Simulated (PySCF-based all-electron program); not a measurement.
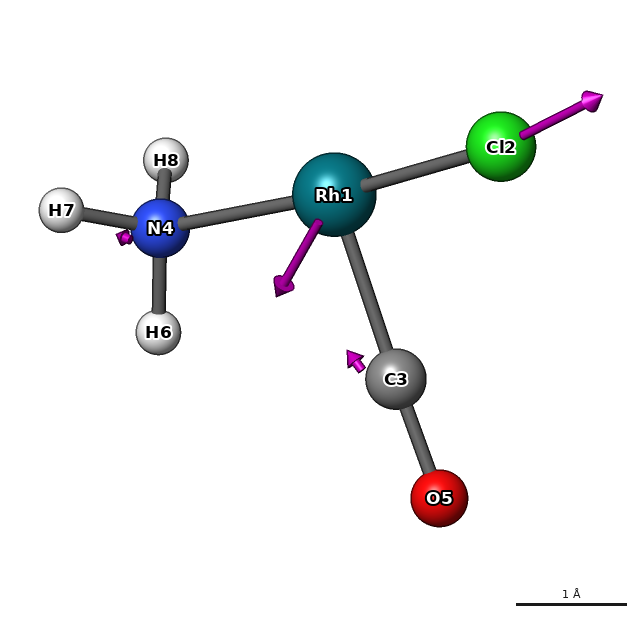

Arrows show the forces on the atoms, 0.3 Å of arrow for 1 eV/Å; forces under a tenth of the largest aren't drawn. The species is neutral and a spin singlet. Level of theory: PBE, all-electron, scalar-relativistic (Koelling-Harmon), large uncontracted Gaussian sets (PySCF-based all-electron program).

> On which atom is the force largest, and how large is it?

On Cl2: 3.63 eV/Å.

> Along which bond is the force strongest?

Rh1–Cl2, now 2.070 Å: the forces push its atoms apart, so a first step downhill lengthens it.

List the force components in the frame of the picture (x right, y up, z towards the viewer), in eV/Å.

```json
{"atom": "Rh1", "Fx": "−1.31", "Fy": "−2.31", "Fz": "−1.85"}
{"atom": "Cl2", "Fx": "2.47", "Fy": "1.25", "Fz": "2.35"}
{"atom": "C3", "Fx": "−0.48", "Fy": "0.64", "Fz": "−0.13"}
{"atom": "N4", "Fx": "−0.46", "Fy": "0.18", "Fz": "−0.29"}
{"atom": "O5", "Fx": "−0.03", "Fy": "0.22", "Fz": "0.05"}
{"atom": "H6", "Fx": "−0.02", "Fy": "0.00", "Fz": "−0.01"}
{"atom": "H7", "Fx": "−0.18", "Fy": "−0.03", "Fz": "0.07"}
{"atom": "H8", "Fx": "0.01", "Fy": "0.06", "Fz": "−0.18"}
```
